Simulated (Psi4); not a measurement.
**Energy and gradient calculation, with input and output: CH4OSi (charge −1) (part 2 of 2)**

The same run, continued: CH4OSi, charge −1, multiplicity 2; B3LYP/aug-cc-pVDZ, UKS (Psi4 1.11). The geometry is that of the parent species in another charge or spin state. The geometry comes from this level: PBE0-D4/def2-TZVP.

Geometry of the input (Å):
```
C  -0.5124  0.4855  -0.3385
O  -0.4432  -0.4465  0.7176
Si 0.7969  -1.3873  1.2299
H  -1.2964  0.1808  -1.0355
H  0.4438  0.5475  -0.8687
H  -0.7693  1.4675  0.0654
H  1.8417  -0.9156  0.1841
```

**Log, continued**
```
  UHF NO Occupations:
  HONO-2 :   15  A 1.9998246
  HONO-1 :   16  A 1.9982620
  HONO-0 :   17  A 1.0000000
  LUNO+0 :   18  A 0.0017380
  LUNO+1 :   19  A 0.0001754
  LUNO+2 :   20  A 0.0000880
  LUNO+3 :   21  A 0.0000131

Computation Completed

Properties will be evaluated at   0.000000,   0.000000,   0.000000 [a0]

Properties computed using the SCF density matrix

 Multipole Moments:

 ------------------------------------------------------------------------------------
     Multipole            Electronic (a.u.)      Nuclear  (a.u.)        Total (a.u.)
 ------------------------------------------------------------------------------------

 L = 1.  Multiply by 2.5417464519 to convert [e a0] to [Debye]
 Dipole X            :         -0.8185808           -0.3626770           -1.1812578
 Dipole Y            :         -2.1504950            3.6121422            1.4616472
 Dipole Z            :          2.8973093           -4.0483827           -1.1510734
 Magnitude           :                                                    2.2038041

 ------------------------------------------------------------------------------------
  Mulliken Charges: (a.u.)
   Center  Symbol    Alpha    Beta     Spin     Total
       1     C     2.25657  2.34455 -0.08798  1.39888
       2     O     4.26682  4.34145 -0.07463 -0.60827
       3    SI     7.90410  6.80177  1.10233 -0.70587
       4     H     0.73308  0.68064  0.05244 -0.41372
       5     H     0.69941  0.70820 -0.00879 -0.40761
       6     H     0.73345  0.68030  0.05315 -0.41375
       7     H     0.40657  0.44309 -0.03652  0.15034

   Total alpha = 17.00000, Total beta = 16.00000, Total charge = -1.00000

  Wiberg Bond Indices using Orthogonal Lowdin Orbitals:

  Total Bond Index:
  Irrep: 1 Size: 7 x 7

                 1                   2                   3                   4                   5

    1     0.00000000000000     1.79829049513669     0.36454564912300     0.93466806070348     0.90737165232905
    2     1.79829049513669     0.00000000000000     1.85876095005917     0.18226738031257     0.17114717320370
    3     0.36454564912300     1.85876095005917     0.00000000000000     0.03983316862656     0.07951933341563
    4     0.93466806070348     0.18226738031257     0.03983316862656     0.00000000000000     0.16539261285708
    5     0.90737165232905     0.17114717320370     0.07951933341563     0.16539261285708     0.00000000000000
    6     0.93456083003459     0.18226701725850     0.04005534108599     0.17213441814284     0.16538448966472
    7     0.08514935380008     0.20424549380718     1.23426474365026     0.00752746699704     0.05746566976587

                 6                   7

    1     0.93456083003459     0.08514935380008
    2     0.18226701725850     0.20424549380718
    3     0.04005534108599     1.23426474365026
    4     0.17213441814284     0.00752746699704
    5     0.16538448966472     0.05746566976587
    6     0.00000000000000     0.00754823245232
    7     0.00754823245232     0.00000000000000

  Alpha Contribution:
  Irrep: 1 Size: 7 x 7

                 1                   2                   3                   4                   5

    1     0.00000000000000     0.90440134665527     0.20617572074479     0.46752745155532     0.45366121854083
    2     0.90440134665527     0.00000000000000     0.95010776100976     0.09265427058756     0.08519190634366
    3     0.20617572074479     0.95010776100976     0.00000000000000     0.02478645185252     0.04016683431098
    4     0.46752745155532     0.09265427058756     0.02478645185252     0.00000000000000     0.08282103648627
    5     0.45366121854083     0.08519190634366     0.04016683431098     0.08282103648627     0.00000000000000
    6     0.46747980805667     0.09267342195376     0.02498737391936     0.08601430921630     0.08281761957428
    7     0.04430445281334     0.10319656422304     0.67254617534922     0.00408667380729     0.02828061633513

                 6                   7

    1     0.46747980805667     0.04430445281334
    2     0.09267342195376     0.10319656422304
    3     0.02498737391936     0.67254617534922
    4     0.08601430921630     0.00408667380729
    5     0.08281761957428     0.02828061633513
    6     0.00000000000000     0.00410354690090
    7     0.00410354690090     0.00000000000000

  Beta Contribution:
  Irrep: 1 Size: 7 x 7

                 1                   2                   3                   4                   5

    1     0.00000000000000     0.89388914848142     0.15836992837821     0.46714060914816     0.45371043378821
    2     0.89388914848142     0.00000000000000     0.90865318904941     0.08961310972501     0.08595526686004
    3     0.15836992837821     0.90865318904941     0.00000000000000     0.01504671677403     0.03935249910465
    4     0.46714060914816     0.08961310972501     0.01504671677403     0.00000000000000     0.08257157637081
    5     0.45371043378821     0.08595526686004     0.03935249910465     0.08257157637081     0.00000000000000
    6     0.46708102197792     0.08959359530474     0.01506796716663     0.08612010892654     0.08256687009044
    7     0.04084490098674     0.10104892958414     0.56171856830104     0.00344079318976     0.02918505343075

                 6                   7

    1     0.46708102197792     0.04084490098674
    2     0.08959359530474     0.10104892958414
    3     0.01506796716663     0.56171856830104
    4     0.08612010892654     0.00344079318976
    5     0.08256687009044     0.02918505343075
    6     0.00000000000000     0.00344468555141
    7     0.00344468555141     0.00000000000000

  Atomic Valences:

 #  #
 Irrep: 1
      1:    5.024586041126892
      2:    4.396978509777810
      3:    3.616979185960612
      4:    1.501823107639576
      5:    1.546280931236055
      6:    1.501950328638939
      7:    1.596200960472760

	total time  =         32 seconds =       0.53 minutes

         ------------------------------------------------------------
                                   SCF GRAD
         ------------------------------------------------------------

  ==> Geometry <==

    Molecular point group: c1
    Full point group: C1

    Geometry (in Bohr), charge = -1, multiplicity = 2:

       Center              X                  Y                   Z               Mass
    ------------   -----------------  -----------------  -----------------  -----------------
         C           -1.260513493259     2.140614622910    -1.904372202200    12.000000000000
         O           -1.129744443259     0.379389882910     0.091367557800    15.994914619570
         SI           1.213704926741    -1.398464457090     1.059474247800    27.976926534650
         H           -2.742058773259     1.564815072910    -3.221511312200     1.007825032230
         H            0.546442626741     2.257777642910    -2.906304992200     1.007825032230
         H           -1.745984133259     3.996325682910    -1.141111822200     1.007825032230
         H            3.188090776741    -0.507080647090    -0.916801332200     1.007825032230

  Nuclear repulsion =  101.069904561138330

  ==> Basis Set <==

  Basis Set: AUG-CC-PVDZ
    Blend: AUG-CC-PVDZ
    Number of shells: 49
    Number of basis functions: 109
    Number of Cartesian functions: 115
    Spherical Harmonics?: true
    Max angular momentum: 2

  ==> DirectJKGrad: Integral-Direct SCF Gradients <==

    Gradient:                    1
    J tasked:                  Yes
    K tasked:                  Yes
    wK tasked:                  No
    Integrals threads:           1
    Schwarz Cutoff:          1E-12

  ==> DFT Potential <==

   => LibXC <=

    Version 7.1.2

   => Composite Functional: B3LYP <=

    B3LYP Hyb-GGA Exchange-Correlation Functional

    Deriv               =              1
    GGA                 =           TRUE
    Meta                =          FALSE

    Exchange Hybrid     =           TRUE
    MP2 Hybrid          =          FALSE

   => Exchange Functionals <=

    0.0800   Slater exchange
    0.7200         Becke 88

   => Exact (HF) Exchange <=

    0.2000               HF

   => Correlation Functionals <=

    0.1900   Vosko, Wilk & Nusair (VWN5_RPA)
    0.8100   Lee, Yang & Parr

   => LibXC Density Thresholds  <==

    XC_HYB_GGA_XC_B3LYP:  1.00E-15

   => Molecular Quadrature <=

    Radial Scheme          =       TREUTLER
    Pruning Scheme         =           NONE
    Nuclear Scheme         =       TREUTLER

    Blocking Scheme        =         OCTREE
    BS radius alpha        =              1
    Pruning alpha          =              1
    Radial Points          =             99
    Spherical Points       =            590
    Total Points           =         392537
    Total Blocks           =           2827
    Max Points             =            256
    Max Functions          =            109
    Weights Tolerance      =       1.00E-15

  -Total Gradient:
     Atom            X                  Y                   Z
    ------   -----------------  -----------------  -----------------
       1       -0.002111344250     0.010903292441    -0.011799565153
       2        0.052262615690    -0.039982047787     0.022018164212
       3       -0.045769712054     0.039383315076    -0.024370470548
       4        0.005479575030     0.001091527848     0.007026217524
       5       -0.005136629582    -0.000827454878     0.003422322381
       6        0.001438007545    -0.008728274914    -0.001372618221
       7       -0.006153860035    -0.001839771370     0.005071190807

	total time  =         10 seconds =       0.17 minutes

    Psi4 run time: 0:00:41.65
```

**File result.json**
```
{
 "driver": "gradient",
 "model": {
  "method": "b3lyp",
  "basis": "aug-cc-pVDZ"
 },
 "success": true,
 "return_result": [-0.002111344250349343, 0.010903292441347176, -0.011799565153138972, 0.052262615690187086, -0.03998204778698085, 0.022018164212415037, -0.045769712053815456, 0.039383315075972786, -0.024370470548045142, 0.005479575029764816, 0.001091527847826651, 0.00702621752376463, -0.005136629581907498, -0.0008274548777459159, 0.0034223223809495343, 0.0014380075454703302, -0.008728274914494821, -0.0013726182211661955, -0.006153860034863207, -0.0018397713695666451, 0.005071190807071038],
 "properties": {
  "calcinfo_nbasis": 109,
  "calcinfo_nmo": 109,
  "calcinfo_nalpha": 17,
  "calcinfo_nbeta": 16,
  "calcinfo_natom": 7,
  "nuclear_repulsion_energy": 101.06990456113833,
  "return_energy": -405.2443697733685,
  "return_gradient": [-0.002111344250349343, 0.010903292441347176, -0.011799565153138972, 0.052262615690187086, -0.03998204778698085, 0.022018164212415037, -0.045769712053815456, 0.039383315075972786, -0.024370470548045142, 0.005479575029764816, 0.001091527847826651, 0.00702621752376463, -0.005136629581907498, -0.0008274548777459159, 0.0034223223809495343, 0.0014380075454703302, -0.008728274914494821, -0.0013726182211661955, -0.006153860034863207, -0.0018397713695666451, 0.005071190807071038],
  "scf_one_electron_energy": -765.1121667307491,
  "scf_two_electron_energy": 288.3360287947767,
  "scf_xc_energy": -29.53813639853439,
  "scf_dipole_moment": [-1.1812578377410705, 1.4616471835517317, -1.1510734409083394],
  "scf_total_energy": -405.2443697733685,
  "scf_total_gradient": [-0.002111344250349343, 0.010903292441347176, -0.011799565153138972, 0.052262615690187086, -0.03998204778698085, 0.022018164212415037, -0.045769712053815456, 0.039383315075972786, -0.024370470548045142, 0.005479575029764816, 0.001091527847826651, 0.00702621752376463, -0.005136629581907498, -0.0008274548777459159, 0.0034223223809495343, 0.0014380075454703302, -0.008728274914494821, -0.0013726182211661955, -0.006153860034863207, -0.0018397713695666451, 0.005071190807071038],
  "scf_iterations": 14
 }
}
```

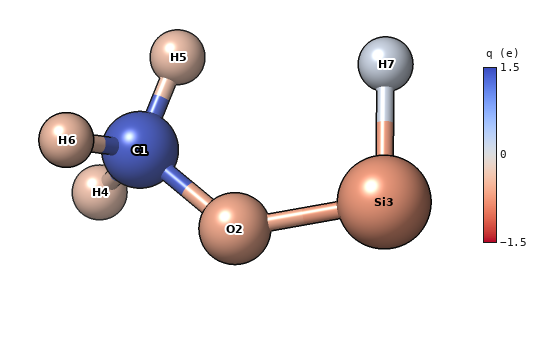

*Mulliken charges, as the colour of each atom (ball-and-stick view, seen at a tilt; atoms are numbered from 1 in the order of the input).*

By element: C +1.40, O −0.61, Si −0.71 and H −0.41 to +0.15 e.

**Key numbers**

```tsv
quantity	value
outcome	converged
total energy	−405.244370 hartree
basis functions	109
largest force	3.568 eV/Å
⟨S²⟩	0.754
wall time	43 s
peak memory	0.65 GiB
```

**Remarks**

Also noted for this run: unbound anion.

Hardware used: one thread of Intel Xeon 6975P-C (Granite Rapids). The host was shared with other jobs.
